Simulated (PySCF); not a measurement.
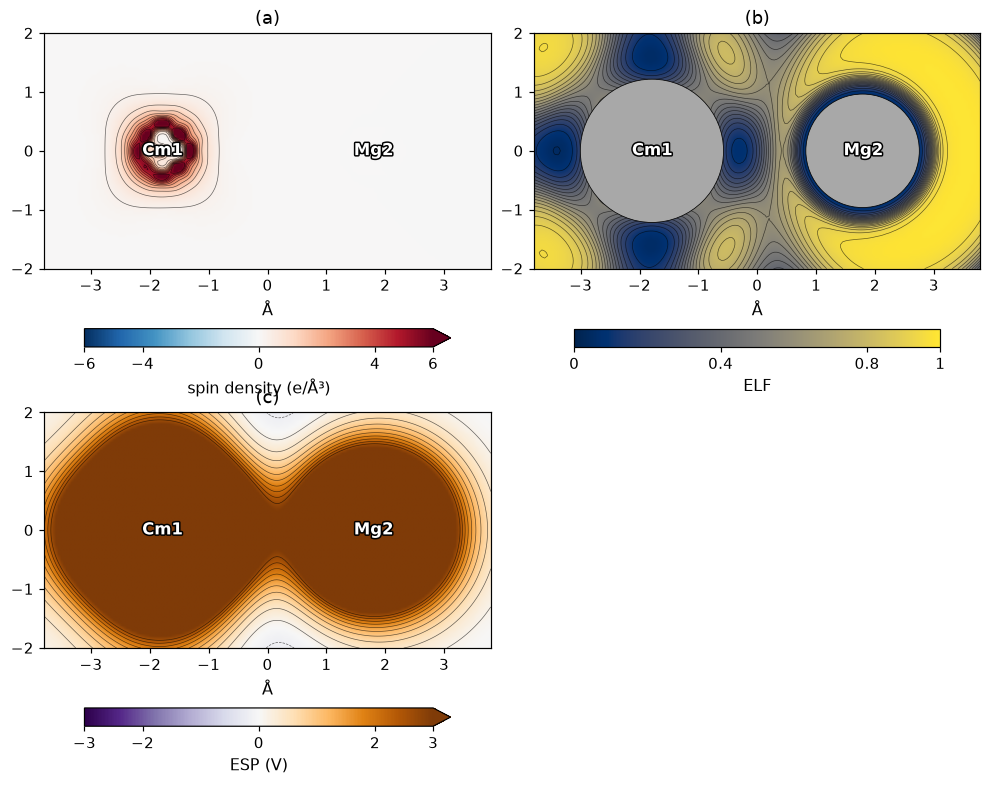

Figure 1: CmMg (multiplicity 9). (a) spin density (α minus β); (b) ELF; (c) electrostatic potential on a plane that holds the molecular axis. Grey discs cover the atomic cores in the ELF map.

These are results of PySCF, PBE0/ANO-RCC-VDZP, spin-free X2C-1e, Gaussian nucleus, at a bond length of 3.579 Å, not measurements.

```
atom   x (Å)   y (Å)    z (Å)
  Cm  0.0000  0.0000  -0.3167
  Mg  0.0000  0.0000   3.2623
```

> Interpret the plot.

- Atoms in the plane: Cm and Mg.
- Cm–Mg (3.58 Å): the ELF peaks at about 0.65 between the atoms.
- The unpaired spin (8 electrons) lies mostly on Cm1 (about 7.8) and Mg2 (about 0.2), in electrons by Hirshfeld's partition.
- The potential has no marked negative region in this plane.
